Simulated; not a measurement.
Run report: Zr$_{2}$N, single-point calculation

- system: Zr$_{2}$N (Pmmn, 6 atoms in the cell)
- method: DFT, PBEsol, plane waves, PAW, no spin polarisation

The structure was made by swapping elements on the sites of another compound; it need not be a known phase. Figures and captions count atoms from 1; the log counts them from 0 in places.

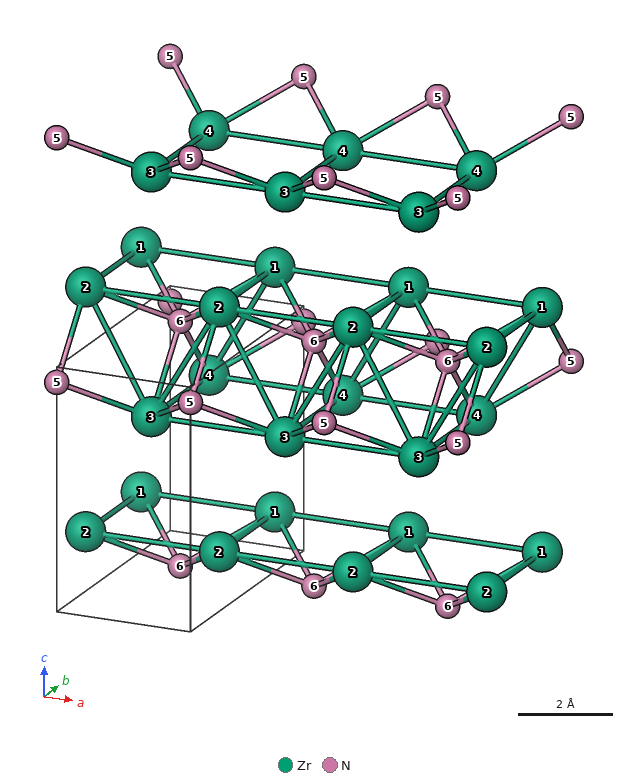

Fig. 1: The structure as given in the input (ball-and-stick view of the cell of the calculation, repeated 3 × 1 × 2, seen at an oblique angle; atoms are numbered from 1 in the order of the input).

## The input
```yaml
crystal:
  lattice:
    - [3.1379294085, 0.0, 0.0]
    - [0.0, 5.811860758, 0.0]
    - [0.0, 0.0, 5.5282217012]
  atoms:
    - { symbol: Zr, position: [0.0, 0.7449747777, 0.2427759452] }
    - { symbol: Zr, position: [0.0, 0.2550252223, 0.2427759452] }
    - { symbol: Zr, position: [0.5, 0.2449747777, 0.7572240548] }
    - { symbol: Zr, position: [0.5, 0.7550252223, 0.7572240548] }
    - { symbol: "N", position: [0.0, 0.0, 0.9376395704] }
    - { symbol: "N", position: [0.5, 0.5, 0.0623604296] }
basis:
  ecutwfc: 420
kpoints:
  mp_grid: { grid: [18, 9, 12] }
hamiltonian:
  xc: pbesol
scf:
  occupations: { method: gaussian, width: 0.1 }
output:
  forces: true
  eigenvalues: true
  stress: true
```

Run on 1 thread of Intel Xeon @ 2.90GHz (Ice Lake), 192 GiB of memory available, shared host.

Run as:
```bash
dft run input.yaml --threads 1 --pin off --max-ram 2560MiB --backend cpu --events-out ev --progress --plain --runs-dir out
```

## Log
```
Engine: dft, x86_64-unknown-linux-gnu
Pseudopotentials: kind: paw
Pseudopotential: Zr, paw, valence charge 12, recommended cutoff 420 eV (normal), Zr.paw
Pseudopotential: N, paw, valence charge 5, recommended cutoff 420 eV (normal), N.paw
Functional definition: PBEsol
  exchange = pbesol_x
  correlation = pbesol_c
Crystal: 6 atoms, lattice volume = 100.819 Å³
Basis set: ecut = 420 eV, 1963 PW (Γ), exchange–correlation on 48×80×80 points (8 copies of the dense FFT grid, shifted against one another)
Bands: 35, of which v1, the nominal top of the filled ones, is band 29 counted from 1 (28 counted from 0)
Symmetry: 8 space group operations
Space group: Pmmn (ITA 59), of the structure as read, at distance tolerance 4.7e-5 Å
k-points: 350 of 1944
Non-local potential: Zr, projectors of the file, l = 0: 3, l = 1: 2, l = 2: 2, l = 3: 2
Non-local potential: N, projectors of the file, l = 0: 2, l = 1: 2, l = 2: 1
PAW form: soft (Blöchl's): semilocal exchange-correlation on the pseudo side does not see the compensation charge
PAW frozen core: Zr, regenerated for the run's functional, and the local potential with it (the file was generated under x = pbe(κ = 0.804, μ = 0.2195149727645171), c = pbe(β = 0.06672455060314922))
PAW frozen core: N, regenerated for the run's functional, and the local potential with it (the file was generated under x = pbe(κ = 0.804, μ = 0.2195149727645171), c = pbe(β = 0.06672455060314922))
PAW one-centre angular grid: Zr, 590 points (default); XC on 64 Gauss nodes
PAW one-centre angular grid: N, 110 points (default); XC on 64 Gauss nodes
Initial density: superposition of atomic densities (neutral atoms: chi_scale 0, normalization atom), corrected by the library's trained network
Initial wavefunctions: pseudopotential atomic-orbital guess
Functional: x = pbesol(κ = 0.804, μ = 0.12345679012345678), c = pbesol(β = 0.046)
SCF iter   1: F=—  HF=-17276.279832 eV  |F-HF|=—  |Δ(HF+E_count)|=         —  Δρ=1.31e-2  dr2=1.75e-1  ethr=1.77e-3  ⟨swp⟩=4.7  Hψ=48587  notcnv=0
preconditioner: auto → Kerker (q_TF=auto, 2.488 Å⁻¹)  [metal: Δε(μ)=0.000 eV  Ē_g=6.070 eV  σ=0.100 eV  W_gap=0.00  n_scr=26 (ndim 8)  ℏωp=18.9 eV  f_vac=0.000  D(μ)=3.88/eV (n_scr^D=38)]
SCF iter   2: F=—  HF=-17276.244808 eV  |F-HF|=—  |Δ(HF+E_count)|=   3.50e-2  Δρ=4.64e-3  dr2=2.25e-2  ethr=3.01e-4  ⟨swp⟩=2.0  Hψ=19514  notcnv=0  defer=51
SCF iter   3: F=—  HF=-17276.241764 eV  |F-HF|=—  |Δ(HF+E_count)|=   3.04e-3  Δρ=2.59e-3  dr2=8.44e-3  ethr=3.88e-5  ⟨swp⟩=1.0  Hψ=11971  notcnv=0  defer=51
SCF iter   4: F=—  HF=-17276.239928 eV  |F-HF|=—  |Δ(HF+E_count)|=   1.84e-3  Δρ=3.39e-4  dr2=1.88e-4  ethr=1.45e-5  ⟨swp⟩=2.0  Hψ=14410  notcnv=0  defer=51
SCF iter   5: F=—  HF=-17276.239892 eV  |F-HF|=—  |Δ(HF+E_count)|=   3.59e-5  Δρ=7.21e-5  dr2=6.90e-6  ethr=3.24e-7  ⟨swp⟩=2.0  Hψ=15848  notcnv=0  defer=51
SCF iter   6: F=—  HF=-17276.239894 eV  |F-HF|=—  |Δ(HF+E_count)|=   2.64e-6  Δρ=1.74e-5  dr2=3.72e-7  ethr=1.19e-8  ⟨swp⟩=2.0  Hψ=16275  notcnv=0  defer=52
SCF iter   7: F=-17276.239894 eV  HF=-17276.239894 eV  |F-HF|=2.30e-9  |Δ(HF+E_count)|=   5.24e-8  Δρ=3.14e-6  dr2=1.09e-8  ethr=1.72e-10  ⟨swp⟩=8.3  Hψ=46799  notcnv=0
SCF 1 converged in 7 iterations: F = -17276.239894 eV  dr2 = 1.09e-8
  greatest PAW one-centre occupation: 0.997 electrons in one spin orbital (limit 2), on the Zr atom at site 3 (counted from 0), in its partial waves of l = 0
```

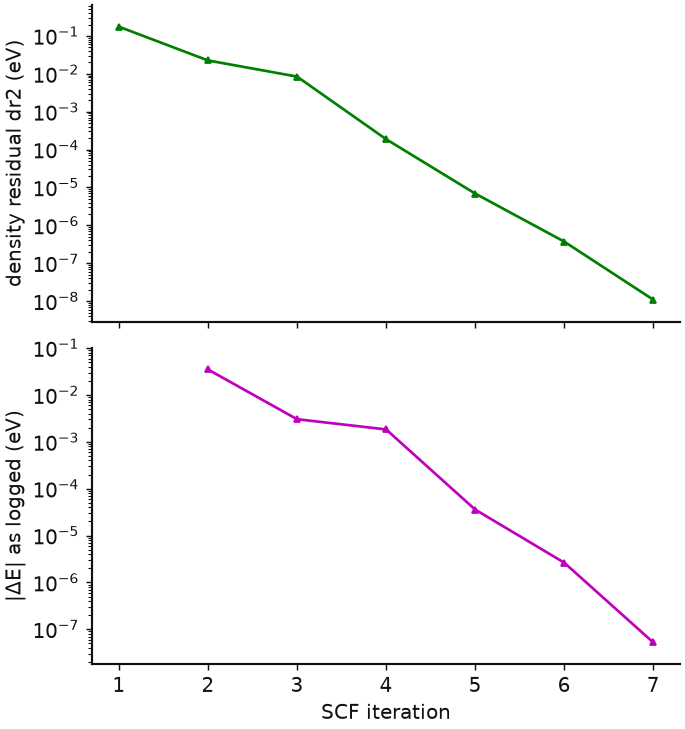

Fig. 2: Convergence of the self-consistent field: density residual dr2 and size of the energy change against the SCF iteration. The residual falls at every step.

```
SCF converged after 7 iterations
Free energy (F): -17276.239894 eV
Harris-Foulkes:  -17276.239894 eV  (|F-HF|=2.30e-9)
Internal energy: -17276.219772 eV  (E = F + TS)
E sigma→0 (E₀):  -17276.229833 eV
Entropy (-TS):   -0.020122 eV (-3.354 meV/atom)
Fermi energy:    14.391660 eV
--- Per-component energies (eV) ---
  E_band       = -329.426788
  E_kinetic    = 1595.283811
  E_local      = -2986.994778  (includes V_loc(G=0)·N_el)
  E_nonlocal   = 416.697856
  E_hartree    = 962.373362
  E_xc         = -762.618042
  E_vxc        = -915.812215  (∫ρ·V_xc dr)
  E_paw        = -11844.345502  (= ΣΔE_a)
  E_vpaw       = -363.348234  (= ΣTr[D̂ρ^β])
  E_aug_tail   = 0.000268  (compensation charges beyond the density's cutoff)
  E_ewald      = -4657.335827
  E_core_change = 0.719079  (= ΣΔE_core)
  E_smearing   = -0.020122  (= −TS)
  E_closure    = -0.000000  (closes the sum)
  Σ components = -17276.239894   (vs F -17276.239894, Δ=0.00e0)
--- Forces (eV/Å), atoms counted from 1 ---
  atom   1  Zr     0.00000000    -0.05971979    -0.24068254
  atom   2  Zr     0.00000000     0.05971979    -0.24068254
  atom   3  Zr     0.00000000    -0.05971979     0.24068254
  atom   4  Zr     0.00000000     0.05971979     0.24068254
  atom   5  N      0.00000000     0.00000000     0.00949592
  atom   6  N      0.00000000     0.00000000    -0.00949592
  max |Σ_I F_I| component: 0.00e0 eV/Å
--- Stress (GPa, compression-positive) ---
       -5.000862       0.000000       0.000000
        0.000000      -5.082645       0.000000
        0.000000       0.000000      -4.892403
  P = ⅓ Tr σ = -4.9920 GPa (-49.920 kbar)
--- Band table (eV; the first three rows and the last of 350) ---
  k-point 0: bands = ["-34.5556", "-34.4371", "-34.3987", "-34.2883", "-13.3976", "-13.1986", "-13.1218", "-12.9246", "-12.3689", "-12.2196", "-12.2167", "-12.1619", "-12.0902", "-12.0326", "-12.0102", "-11.8971", "-0.3430", "-0.0693", "8.5847", "8.6852", "9.6280", "10.1445", "10.6757", "10.7779", "11.3386", "12.3519", "12.3580", "12.7767", "14.2301", "15.1623", "15.3357", "15.6524", "15.7058", "15.8230", "16.3209"]
  k-point 1: bands = ["-34.5538", "-34.4389", "-34.3970", "-34.2901", "-13.3945", "-13.1855", "-13.1244", "-12.9119", "-12.3658", "-12.2358", "-12.2139", "-12.1651", "-12.1033", "-12.0355", "-12.0097", "-11.8987", "-0.3363", "-0.0684", "8.5615", "8.7144", "9.6355", "10.1378", "10.6780", "10.7854", "11.3985", "12.3171", "12.4291", "12.7681", "14.2254", "15.1134", "15.2382", "15.6395", "15.7498", "15.8210", "16.2179"]
  k-point 2: bands = ["-34.5486", "-34.4443", "-34.3921", "-34.2951", "-13.3857", "-13.1534", "-13.1254", "-12.8751", "-12.3569", "-12.2829", "-12.2057", "-12.1744", "-12.1427", "-12.0441", "-12.0068", "-11.9034", "-0.3180", "-0.0658", "8.5010", "8.7961", "9.6563", "10.1183", "10.6844", "10.8055", "11.5689", "12.3244", "12.5092", "12.7597", "14.2102", "14.9773", "14.9822", "15.6096", "15.8171", "15.8803", "16.0434"]
  k-point 349: bands = ["-34.3779", "-34.3779", "-34.3373", "-34.3373", "-13.0954", "-13.0954", "-12.9928", "-12.9928", "-12.6764", "-12.6764", "-12.4162", "-12.4162", "-12.3516", "-12.3516", "-12.3208", "-12.3208", "0.0703", "0.0703", "8.7817", "8.7817", "9.4464", "9.4464", "9.9574", "9.9574", "12.4901", "12.4901", "13.8701", "13.8701", "14.4289", "14.4289", "15.7036", "15.7036", "16.1512", "16.1512", "17.3047"]
```

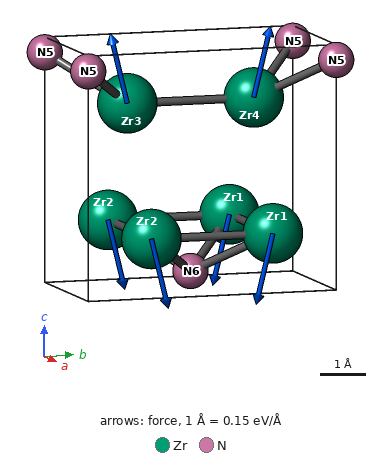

Fig. 3: Forces on the atoms as blue arrows (ball-and-stick view of the cell of the calculation, seen slightly off an axis; atoms are numbered from 1 in the order of the input); the smallest are left out. The largest act on all 4 Zr atoms (0.25 eV/Å). The geometry is not a stationary point of this energy.

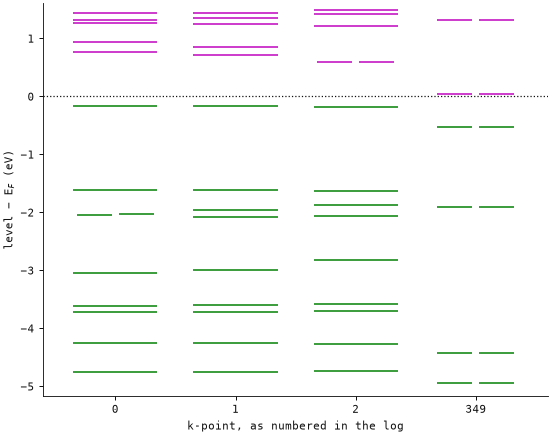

Fig. 4: Kohn–Sham levels near the Fermi level (dotted) at the few k-points that the log prints; levels within 0.02 eV of each other stand side by side. The system is metallic on the full mesh.

## Results in brief

| quantity | value |
| --- | --- |
| outcome | converged |
| space group (tolerance 0.01 Å) | Pmmn (59) |
| electrons treated | 58 |
| free energy | −17276.2399 eV |
| Fermi energy | 14.392 eV |
| gap on the k-point mesh | none (metallic) |
| pressure | −4.99 GPa |
| largest force (length of the vector) | 0.248 eV/Å |
| wall time | 62 s |
| peak memory | 1.1 GiB |

## Remarks

Settings chosen away from the usual ones: kpoints.mp_grid.grid set to [18, 9, 12] (from [12, 6, 8]); hamiltonian.xc set to pbesol (from pbe).
